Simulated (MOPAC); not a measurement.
# C2HCl3Sn (SMILES C#[C][Sn]([Cl])([Cl])[Cl]): PM6-D3H4

What is the vertical ionisation energy of C2HCl3Sn at PM6-D3H4? 

Program for the calculation: MOPAC 23.2.5.

2 further runs of the same task are left out: 2 set aside as unsound or not needed.

**1. The system as given**

C2HCl3Sn: 7 atoms, total charge 0, spin state singlet. SMILES: `C#[C][Sn]([Cl])([Cl])[Cl]`. The shape was relaxed beforehand at PM6-D3H4.

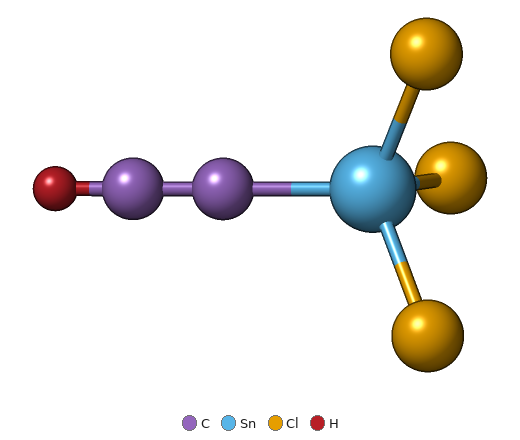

The structure, seen from a chosen angle (carbon purple, tin blue, chlorine amber, hydrogen red).

**2. The harmonic vibrations at PM6-D3H4**

The input, mol.mop:

```
FORCE THERMO PM6-D3H4 AUX(PRECISION=6) T=10M THREADS=1
C2HCl3Sn
C#[C][Sn]([Cl])([Cl])[Cl]
C 1.605367 1 -1.380852 1 0.633033 1
C 0.730833 1 -0.632447 1 0.286957 1
Sn -0.723445 1 0.616342 1 -0.289442 1
Cl -2.559304 1 -0.558324 1 -1.093015 1
Cl 0.017588 1 2.029016 1 -1.978171 1
Cl -1.437838 1 1.934421 1 1.485038 1
H 2.360643 1 -2.028274 1 0.932090 1
```

Run with:

```sh
$ mopac mol.mop
```

mol.out:

```text
MOPAC v23.2.5
PM6-D3H4 CALCULATION RESULTS
[...]
           Empirical Formula: C2 H Sn Cl3  =     7 atoms
      MOLECULAR POINT GROUP   :   C3
[...]
 DIPOLE           X         Y         Z       TOTAL
 POINT-CHG.    -3.791    -0.009    -0.000     3.791
 HYBRID        -0.091     0.000    -0.000     0.091
 SUM           -3.882    -0.009    -0.000     3.882
          GRADIENT NORM =   0.12193
[...]
          ZERO POINT ENERGY      13.797 KCAL/MOL
[...]
 FREQUENCY            76.48         C 1 -- Sn3         +47.9% (297.6%)      0.0%
[...]
 FREQUENCY           101.69         C 1 -- Sn3         +31.6% (154.8%)      0.0%
[...]
 FREQUENCY           462.05         C 1 -- Sn3         +33.2% (253.1%)    100.0%
[...]
 FREQUENCY           874.35         C 1 -- H 7         +89.8% ( 97.5%)      0.0%
[...]
 FREQUENCY          2312.43         C 1 -- C 2         +53.5% ( 93.7%)    100.0%
[...]
 FREQUENCY          2864.27         C 1 -- H 7         +79.1% ( 96.8%)    100.0%
[...]
   TEMP. (K)   PARTITION FUNCTION   H.O.F.    ENTHALPY  HEAT CAPACITY ENTROPY
                                   KCAL/MOL   CAL/MOLE    CAL/K/MOL  CAL/K/MOL
 298.00  VIB.     0.5111D+03                  3678.4942    19.9527    24.7373
         ROT.     0.2911D+06                   888.2803     2.9808    27.9826
         INT.     0.1488D+09                  4566.7745    22.9335    52.7199
         TRA.     0.3823D+28                  1480.4672     4.9680    42.4480
         TOT.                      -21.988    6047.2417    27.9015    95.1679
 200.00  VIB.     0.5804D+02                  1872.9545    16.5639    17.4351
         ROT.     0.1601D+06                   596.1613     2.9808    26.7940
[...]
           FORCE CONSTANT IN CARTESIAN COORDINATES (Millidynes/A)
    ATOM   CHEMICAL       X               Y               Z
   NUMBER   SYMBOL  FORCE CONSTANT  FORCE CONSTANT  FORCE CONSTANT
      1       C       23.503364        1.160144        1.157272
      2       C       21.921058        0.824036        0.821325
      3      Sn        3.554470        2.974549        2.974475
      4      Cl        0.352493        1.806357        0.247046
      5      Cl        0.380276        1.067425        0.958194
      6      Cl        0.370645        0.183228        1.852022
      7       H        4.339437        0.361111        0.360600
[...]
 * JOB ENDED NORMALLY *
[...]
```

Run time: 0.24 s. Hardware: 1 thread of Arm Neoverse V1, shared host.

**3. The doublet cation: a single-point energy at PM6-D3H4**

The input, run.mop:

```
PM6-D3H4 CHARGE=1 UHF 1SCF DISP AUX(PRECISION=6) T=10M THREADS=1
job C2HCl3Sn

C      1.605367 +1    -1.380852 +1     0.633033 +1
C      0.730833 +1    -0.632447 +1     0.286957 +1
Sn    -0.723445 +1     0.616342 +1    -0.289442 +1
Cl    -2.559304 +1    -0.558324 +1    -1.093015 +1
Cl     0.017588 +1     2.029016 +1    -1.978171 +1
Cl    -1.437838 +1     1.934421 +1     1.485038 +1
H      2.360643 +1    -2.028274 +1     0.932090 +1
```

Run with:

```sh
$ mopac run.mop
```

run.out:

```text
MOPAC v23.2.5
PM6-D3H4 CALCULATION RESULTS
[...]
           Empirical Formula: C2 H Sn Cl3  =     7 atoms
      MOLECULAR POINT GROUP   :   C3
[...]
     SCF FIELD WAS ACHIEVED
[...]
     *    WARNING - An energy term is incorrect or missing!
     *    FINAL HEAT OF FORMATION     =    249.63088 KCAL/MOL
     *    SUM OF CONTRIBUTIONS TO HoF =    237.63088 KCAL/MOL
     *                     DIFFERENCE =     12.00000 KCAL/MOL
          TOTAL ENERGY            =      -1085.35949 EV
          ELECTRONIC ENERGY       =      -3095.78042 EV
          CORE-CORE REPULSION     =       2010.42094 EV
          COSMO AREA              =        169.77 SQUARE ANGSTROMS
          COSMO VOLUME            =        164.95 CUBIC ANGSTROMS
          IONIZATION POTENTIAL    =         15.434667 EV
          ALPHA SOMO LUMO (EV)    =        -15.439 -7.276
          BETA  SOMO LUMO (EV)    =        -15.435-11.138
          NO. OF ALPHA ELECTRONS  =         17
          NO. OF BETA  ELECTRONS  =         16
[...]
                             CARTESIAN COORDINATES
   1    C        1.605367000    -1.380852000     0.633033000
   2    C        0.730833000    -0.632447000     0.286957000
   3   Sn       -0.723445000     0.616342000    -0.289442000
   4   Cl       -2.559304000    -0.558324000    -1.093015000
   5   Cl        0.017588000     2.029016000    -1.978171000
   6   Cl       -1.437838000     1.934421000     1.485038000
   7    H        2.360643000    -2.028274000     0.932090000
           Empirical Formula: C2 H Sn Cl3  =     7 atoms
      MOLECULAR POINT GROUP   :   C3
[...]
              NET ATOMIC CHARGES AND DIPOLE CONTRIBUTIONS
  ATOM NO.   TYPE          CHARGE      No. of ELECS.   s-Pop       p-Pop       d-Pop
    1          C           0.286711        3.7133     1.21556     2.49773
    2          C          -0.102423        4.1024     1.33786     2.76457
    3         Sn           1.395978        2.6040     1.07905     1.52497
    4         Cl          -0.284582        7.2846     1.99783     5.28432     0.00243
    5         Cl          -0.268735        7.2687     1.99773     5.26857     0.00244
    6         Cl          -0.274028        7.2740     1.99776     5.27383     0.00243
    7          H           0.247078        0.7529     0.75292
 DIPOLE           X         Y         Z       TOTAL
 POINT-CHG.     8.944    -7.487     3.498    12.178
 HYBRID         0.560    -0.463     0.217     0.758
 SUM            9.504    -7.950     3.715    12.936
[...]
                    (S**2)  =    0.750807
[...]
 * JOB ENDED NORMALLY *
[...]
```

Wall time 0.06 s (1 thread of Arm Neoverse V1, shared host).

**4. Outcome**

Level: PM6-D3H4.

| quantity | value |
| --- | --- |
| run 2, PM6-D3H4: heat of formation | -22.0 kcal/mol |
| doublet cation: total energy | -39.88623 Eh |
| doublet cation: HOMO energy (over α and β) | -15.44 eV |
| doublet cation: dispersion energy | -3.49 kJ/mol |
| doublet cation: heat of formation | 249.6 kcal/mol |
| doublet cation: ⟨S²⟩ | 0.751 |
| vertical ionisation energy (to the doublet cation) | 11.779 eV |

The vertical ionisation energy comes to 11.78 eV (272 kcal/mol).
